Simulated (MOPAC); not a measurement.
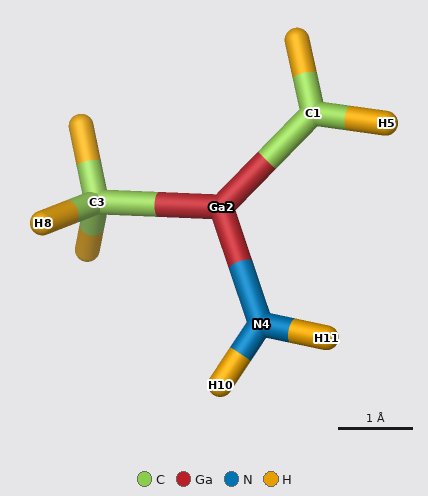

Figure 1. The structure (stick view, seen at a tilt; atoms are numbered from 1 in the order of the input). Sticks mark near contacts. Bond lengths as drawn: C–Ga 1.80 to 1.82 Å, C–H 1.08 to 1.10 Å, Ga–N 1.80 Å and H–N 0.99 Å.

Frequency calculation of C2H7GaN (part 1 of 3)

- system: C2H7GaN, multiplicity 2, SMILES [CH2][Ga]([CH3])[NH2]
- method: PM3, unrestricted (MOPAC 23.2.5)

The geometry was optimised with PM3.

## The program's output
```
MOPAC v23.2.5
PM3 CALCULATION RESULTS

 *  PM3        - The PM3 Hamiltonian to be used
 *  UHF        - UNRESTRICTED HARTREE-FOCK CALCULATION
 *  FORCE      - FORCE CALCULATION SPECIFIED
 *  THREADS=1  - MULTI-THREADING NOT USED
 *  AUX        - OUTPUT AUXILIARY INFORMATION
 *  THERMO     - THERMODYNAMIC QUANTITIES TO BE CALCULATED
PM3 FORCE THERMO(200,600,200) UHF THREADS=1 AUX(PRECISION=6)
 C2H7GaN

   ATOM   CHEMICAL          X               Y               Z
  NUMBER   SYMBOL      (ANGSTROMS)     (ANGSTROMS)     (ANGSTROMS)

     1       C         -1.03274100  *   1.61456300  *  -0.23411900  *
     2      Ga         -0.06053600  *   0.11280600  *  -0.08132300  *
     3       C          0.32948700  *  -0.88571300  *   1.39067300  *
     4       N          0.61664100  *  -0.47515800  *  -1.64271500  *
     5       H         -1.21383300  *   2.13828700  *  -1.15727700  *
     6       H         -1.48571900  *   2.05253300  *   0.64412700  *
     7       H         -0.09904800  *  -1.88881900  *   1.32402600  *
     8       H          1.40662400  *  -0.98499400  *   1.54471300  *
     9       H         -0.09688400  *  -0.39042900  *   2.27115500  *
    10       H          1.17752100  *  -1.28694500  *  -1.76149300  *
    11       H          0.48668500  *  -0.03687100  *  -2.52512200  *

          CARTESIAN COORDINATES

    NO.       ATOM           X           Y           Z

     1         C         -1.0327      1.6146     -0.2341
     2        Ga         -0.0605      0.1128     -0.0813
     3         C          0.3295     -0.8857      1.3907
     4         N          0.6166     -0.4752     -1.6427
     5         H         -1.2138      2.1383     -1.1573
     6         H         -1.4857      2.0525      0.6441
     7         H         -0.0990     -1.8888      1.3240
     8         H          1.4066     -0.9850      1.5447
     9         H         -0.0969     -0.3904      2.2712
    10         H          1.1775     -1.2869     -1.7615
    11         H          0.4867     -0.0369     -2.5251

           Empirical Formula: C2 H7 N Ga  =    11 atoms

      MOLECULAR POINT GROUP   :   Cs

          UHF CALCULATION, NO. OF ALPHA ELECTRONS =   12
                           NO. OF BETA  ELECTRONS =   11

          HEAT OF FORMATION =      54.207125 KCALS/MOLE

          CARTESIAN COORDINATE DERIVATIVES

   NUMBER  ATOM         X            Y            Z

     1       C     -0.010345     0.009589    -0.031863
     2      Ga      0.020745    -0.012250     0.001553
     3       C      0.022070    -0.009577     0.011376
     4       N     -0.034686     0.022786    -0.036909
     5       H      0.011206    -0.006460     0.018528
     6       H     -0.013155     0.004423     0.010381
     7       H     -0.005447    -0.000878    -0.007325
     8       H      0.006723     0.000423    -0.007197
     9       H     -0.013437     0.003505     0.008189
    10       H      0.000677     0.002195     0.019831
    11       H      0.015650    -0.013756     0.013437

 DIPOLE           X         Y         Z       TOTAL
 POINT-CHG.     0.351    -0.054    -0.001     0.355
 HYBRID         0.193    -0.902     0.007     0.922
 SUM            0.544    -0.955     0.006     1.100

          GRADIENT NORM =   0.08863

          TIME FOR SCF CALCULATION =    0.02

          TIME FOR DERIVATIVES     =    0.00

          MOLECULAR WEIGHT =  114.82

          ROTATIONAL CONSTANTS IN CM(-1)

          A =    0.21465127   B =    0.18683067   C =    0.10179312

           PRINCIPAL MOMENTS OF INERTIA IN UNITS OF 10**(-40)*GRAM-CM**2

          A =      130.4104   B =      149.8295   C =      274.9965

          ORIENTATION OF MOLECULE IN FORCE CALCULATION

    NO.       ATOM         X         Y         Z

     1          C      -1.8310    0.0481   -0.0008
     2         Ga      -0.0355    0.0481   -0.0008
     3          C       1.1361    1.4421   -0.0008
     4          N       0.6901   -1.5998    0.0047
     5          H      -2.4456   -0.8359    0.0031
     6          H      -2.3678    0.9863   -0.0035
     7          H       1.7374    1.4650    0.9114
     8          H       1.8155    1.4063   -0.8558
     9          H       0.5659    2.3770   -0.0571
    10          H       1.6627   -1.8042    0.0067
    11          H       0.1780   -2.4515    0.0072

    FIRST DERIVATIVES WILL BE USED IN THE CALCULATION OF SECOND DERIVATIVES

          ESTIMATED TIME TO COMPLETE CALCULATION =        1.55 SECONDS

    FOR POINT-GROUP Cs   THERE ARE   2 UNIQUE SYMMETRY FUNCTIONS.

 STEP:   1 TIME =     0.02 SECS, INTEGRAL =      0.02 TIME LEFT: 172799.96
 STEP:   2 TIME =     0.01 SECS, INTEGRAL =      0.03 TIME LEFT: 172799.95
 STEP:   3 TIME =     0.01 SECS, INTEGRAL =      0.04 TIME LEFT: 172799.94
 STEP:   4 TIME =     0.02 SECS, INTEGRAL =      0.05 TIME LEFT: 172799.93
 STEP:   5 TIME =     0.02 SECS, INTEGRAL =      0.07 TIME LEFT: 172799.91
 STEP:   6 TIME =     0.01 SECS, INTEGRAL =      0.08 TIME LEFT: 172799.89
 STEP:   7 TIME =     0.01 SECS, INTEGRAL =      0.09 TIME LEFT: 172799.88
 STEP:   8 TIME =     0.01 SECS, INTEGRAL =      0.11 TIME LEFT: 172799.87
 STEP:   9 TIME =     0.01 SECS, INTEGRAL =      0.11 TIME LEFT: 172799.86
 STEP:  10 TIME =     0.01 SECS, INTEGRAL =      0.12 TIME LEFT: 172799.85
 STEP:  11 TIME =     0.02 SECS, INTEGRAL =      0.14 TIME LEFT: 172799.83
 STEP:  12 TIME =     0.01 SECS, INTEGRAL =      0.16 TIME LEFT: 172799.82
 STEP:  13 TIME =     0.00 SECS, INTEGRAL =      0.16 TIME LEFT: 172799.82
 STEP:  14 TIME =     0.00 SECS, INTEGRAL =      0.16 TIME LEFT: 172799.81
 STEP:  15 TIME =     0.00 SECS, INTEGRAL =      0.17 TIME LEFT: 172799.81
 STEP:  16 TIME =     0.01 SECS, INTEGRAL =      0.18 TIME LEFT: 172799.80
 STEP:  17 TIME =     0.00 SECS, INTEGRAL =      0.18 TIME LEFT: 172799.80
 STEP:  18 TIME =     0.00 SECS, INTEGRAL =      0.18 TIME LEFT: 172799.79
 STEP:  19 TIME =     0.01 SECS, INTEGRAL =      0.19 TIME LEFT: 172799.79
 STEP:  20 TIME =     0.00 SECS, INTEGRAL =      0.20 TIME LEFT: 172799.78
 STEP:  21 TIME =     0.01 SECS, INTEGRAL =      0.20 TIME LEFT: 172799.77
 STEP:  22                       INTEGRAL =      0.20 TIME LEFT: 172799.77
 STEP:  23                       INTEGRAL =      0.20 TIME LEFT: 172799.77
 STEP:  24                       INTEGRAL =      0.20 TIME LEFT: 172799.77
 STEP:  25 TIME =     0.01 SECS, INTEGRAL =      0.21 TIME LEFT: 172799.77
 STEP:  26 TIME =     0.00 SECS, INTEGRAL =      0.21 TIME LEFT: 172799.76
 STEP:  27 TIME =     0.00 SECS, INTEGRAL =      0.22 TIME LEFT: 172799.76
 STEP:  28 TIME =     0.02 SECS, INTEGRAL =      0.23 TIME LEFT: 172799.74
 STEP:  29 TIME =     0.01 SECS, INTEGRAL =      0.24 TIME LEFT: 172799.73
 STEP:  30 TIME =     0.01 SECS, INTEGRAL =      0.25 TIME LEFT: 172799.73
 STEP:  31 TIME =     0.01 SECS, INTEGRAL =      0.26 TIME LEFT: 172799.72
 STEP:  32 TIME =     0.01 SECS, INTEGRAL =      0.27 TIME LEFT: 172799.71
 STEP:  33 TIME =     0.01 SECS, INTEGRAL =      0.28 TIME LEFT: 172799.70

(To convert to Hartree/Bohr^2, multiply by (10^(-21) x N x a0^2)/(4.184 x 627.51) =  0.0642)

           FORCE MATRIX IN MILLIDYNES/ANGSTROM

                  C  1      Ga  2       C  3       N  4       H  5       H  6
 ------------------------------------------------------------------------------
     C    1  10.461547
    Ga    2   2.926683   8.032253
     C    3   0.164921   2.346366  11.835680
     N    4   0.416906   3.772516   0.278128  13.102201
     H    5   5.335429   0.262219   0.035677   0.040153   5.710740
     H    6   5.187783   0.267028   0.022850   0.099836   0.453691   5.591680
     H    7   0.030261   0.340148   4.863896   0.044448   0.007784   0.003288
     H    8   0.035459   0.340799   4.870676   0.056464   0.008782   0.003284
     H    9   0.032272   0.331930   4.745017   0.076380   0.005777   0.013883
     H   10   0.110995   0.361156   0.034402   6.289623   0.018312   0.034968
     H   11   0.047396   0.348020   0.085242   6.286187   0.010803   0.013537

                  H  7       H  8       H  9       H 10       H 11
 ------------------------------------------------------------------
     H    7   5.606296
     H    8   0.602205   5.606296
     H    9   0.590888   0.589264   5.485880
     H   10   0.008096   0.008349   0.006795   6.948938
     H   11   0.025846   0.024861   0.011732   0.944412   6.953848

          HEAT OF FORMATION =      54.207125 KCALS/MOLE

          ZERO POINT ENERGY      52.303 KCAL/MOL

         NOTE: SYSTEM IS NOT A GROUND STATE, THEREFORE ZERO POINT
         ENERGY IS NOT MEANINGFULL. ZERO POINT ENERGY PRINTED
         DOES NOT INCLUDE THE  2 IMAGINARY FREQUENCIES

           NORMAL COORDINATE ANALYSIS (Total motion = 1 Angstrom)

   Root No.       1         2         3         4         5         6         7         8

                 1 A"      1 A'      2 A'      2 A"      3 A"      4 A"      5 A"      3 A'

                -141.3     -62.4     149.5     176.9     222.1     368.9     510.6     515.1

           1    0.0000   -0.0179   -0.0150   -0.0000    0.0000   -0.0000    0.0000    0.0052
           2    0.0003   -0.0481    0.0942    0.0000   -0.0002   -0.0001    0.0000    0.0209
           3    0.0364    0.0003   -0.0003    0.0100   -0.0528   -0.0022   -0.0310   -0.0001
           4    0.0001   -0.0199   -0.0156    0.0000   -0.0000   -0.0000   -0.0000    0.0026
           5   -0.0001    0.0157   -0.0224   -0.0000    0.0001   -0.0000    0.0000    0.0000
           6   -0.0288   -0.0002    0.0001   -0.0088    0.0237   -0.0004    0.0036    0.0000
           7   -0.0001    0.0667   -0.0119    0.0000    0.0001   -0.0000    0.0001    0.0093
           8    0.0002   -0.0559   -0.0213   -0.0000   -0.0001    0.0000   -0.0001   -0.0026
           9    0.0390    0.0001    0.0000   -0.0007   -0.0385   -0.0006   -0.0080    0.0001
          10   -0.0002    0.0308    0.0843   -0.0000    0.0000    0.0001   -0.0000   -0.0376
          11   -0.0000    0.0345    0.0253    0.0000   -0.0000    0.0000   -0.0001   -0.0174
          12    0.0481    0.0003   -0.0000    0.0206   -0.0176   -0.0028   -0.0441   -0.0001
          13   -0.0002    0.0249   -0.0969    0.0003    0.0002   -0.0001   -0.0002    0.1227
          14    0.0006   -0.0784    0.1523   -0.0008   -0.0004    0.0001    0.0005   -0.0653
          15    0.1159    0.0008   -0.0006   -0.3637   -0.1146    0.1073    0.1741    0.0001
          16    0.0002   -0.0632    0.0744   -0.0004   -0.0001   -0.0001   -0.0000   -0.1208
          17    0.0003   -0.0745    0.1467    0.0009   -0.0003    0.0000    0.0004   -0.0563
          18   -0.0087    0.0000   -0.0002    0.4395   -0.0429    0.0380    0.1189   -0.0000
          19    0.0869    0.0689   -0.0113    0.0020    0.1697    0.0484   -0.0479    0.0067
          20   -0.1621   -0.1301   -0.0252   -0.0071   -0.1080    0.0292   -0.0477    0.0463
          21   -0.0174    0.0034    0.0002   -0.0020   -0.1563   -0.0377    0.0295   -0.0005
          22   -0.0870    0.0688   -0.0114   -0.0020   -0.1692   -0.0484    0.0479    0.0069
          23    0.1627   -0.1296   -0.0251    0.0071    0.1073   -0.0293    0.0477    0.0463
          24   -0.0182   -0.0028   -0.0001   -0.0021   -0.1570   -0.0376    0.0294    0.0007
          25   -0.0007    0.1554   -0.0065    0.0000   -0.0002   -0.0001    0.0001   -0.0591
          26    0.0004   -0.0035   -0.0184    0.0000    0.0003    0.0000    0.0000   -0.0411
          27    0.2454    0.0004    0.0001    0.0069    0.1745   -0.0005    0.0111    0.0001
          28   -0.0002    0.0405    0.1071   -0.0001    0.0000   -0.0003   -0.0003    0.0224
          29   -0.0001    0.0799    0.1279    0.0002    0.0000    0.0009    0.0003    0.2419
          30    0.0373    0.0002   -0.0002    0.0968   -0.0184    0.3721    0.1981   -0.0005
          31   -0.0003    0.0701    0.1759   -0.0001    0.0000    0.0004   -0.0004    0.1929
          32    0.0001    0.0115   -0.0291    0.0001    0.0000   -0.0007    0.0006   -0.1496
          33    0.0703    0.0005    0.0001    0.0376    0.0078   -0.3403    0.2636    0.0004

   Root No.       9        10        11        12        13        14        15        16

                 4 A'      6 A"      5 A'      7 A"      6 A'      7 A'      8 A'      9 A'

                 593.7     642.5     651.6     693.6     702.9     729.2     784.9    1255.4

           1    0.0069    0.0000   -0.0815    0.0000    0.0034    0.1841    0.0377   -0.0614
           2   -0.0544   -0.0002    0.0039    0.0001    0.0157    0.0071   -0.0093    0.0014
           3    0.0002   -0.0468   -0.0001   -0.0245    0.0002    0.0000    0.0000   -0.0000
           4    0.0005   -0.0000   -0.0093   -0.0000    0.0062   -0.0488    0.0088    0.0014
           5    0.0047   -0.0000   -0.0226    0.0000   -0.0069   -0.0057   -0.0472    0.0002
           6   -0.0000   -0.0018    0.0000    0.0059    0.0000   -0.0000    0.0001    0.0000
           7    0.0061   -0.0001    0.1090    0.0002   -0.0440    0.0382    0.0219   -0.0054
           8    0.0179    0.0001    0.1245   -0.0002    0.0424    0.0504    0.0069   -0.0081
           9   -0.0001    0.0265   -0.0001   -0.0411   -0.0007    0.0000    0.0002    0.0000
          10   -0.0281    0.0001    0.0125   -0.0002   -0.0119    0.0153   -0.0881   -0.0016
          11   -0.0128    0.0001   -0.0191   -0.0000   -0.0019   -0.0254    0.2006    0.0019
          12    0.0000    0.0196   -0.0000    0.0199    0.0003    0.0001   -0.0007   -0.0000
          13   -0.2262   -0.0001   -0.0551   -0.0002    0.0596    0.2334    0.0170    0.3241
          14    0.1158    0.0002   -0.0154    0.0005   -0.0254   -0.0278    0.0032   -0.2517
          15   -0.0004    0.1986   -0.0001    0.0837    0.0008    0.0001   -0.0001    0.0009
          16    0.2488   -0.0003   -0.1034    0.0001   -0.0555    0.1703    0.0471    0.3484
          17    0.0941    0.0002   -0.0112    0.0005   -0.0201    0.0009   -0.0041    0.2227
          18    0.0001    0.2019   -0.0001    0.1022    0.0002    0.0000    0.0001   -0.0001
          19    0.0063    0.0921    0.1055   -0.1335   -0.0327    0.0362    0.0272    0.0085
          20   -0.0090    0.1031    0.1344   -0.1534   -0.1827    0.0495    0.0487    0.0275
          21    0.0001   -0.0469   -0.0034    0.0654    0.0009   -0.0026   -0.0033   -0.0081
          22    0.0062   -0.0923    0.1056    0.1338   -0.0329    0.0364    0.0272    0.0084
          23   -0.0090   -0.1030    0.1345    0.1535   -0.1826    0.0495    0.0487    0.0276
          24   -0.0003   -0.0467    0.0033    0.0650   -0.0014    0.0028    0.0035    0.0080
          25    0.0438   -0.0001    0.0924    0.0000    0.2547    0.0480   -0.0135    0.0306
          26    0.0387    0.0000    0.1093   -0.0002    0.2096    0.0546   -0.0156    0.0166
          27   -0.0001   -0.0256   -0.0000    0.0394   -0.0006   -0.0000    0.0002    0.0000
          28    0.0084    0.0003    0.0064   -0.0001   -0.0013    0.0055   -0.0834   -0.0012
          29    0.1457   -0.0002   -0.0469   -0.0004    0.0398   -0.0570    0.2150    0.0016
          30   -0.0003   -0.1565    0.0000   -0.1025   -0.0000    0.0002   -0.0007   -0.0000
          31    0.1114    0.0002   -0.0094   -0.0002    0.0272   -0.0135   -0.1153    0.0039
          32   -0.0918   -0.0001   -0.0076   -0.0003   -0.0248   -0.0075    0.2143   -0.0021
          33    0.0004   -0.0307   -0.0001   -0.1533    0.0005   -0.0000   -0.0008   -0.0000

   Root No.      17        18        19        20        21        22        23        24

                10 A'      8 A"     11 A'     12 A'     13 A'      9 A"     14 A'     15 A'

                1286.6    1397.6    1412.7    1689.1    3094.9    3103.6    3173.9    3192.4
```

Time and hardware: the MOPAC run behind this (11 atoms in its input) needed 0.36 s of wall time on one thread of Arm Neoverse V2. The command was `mopac run.mop`. The host was shared with other jobs, which can slow a run.
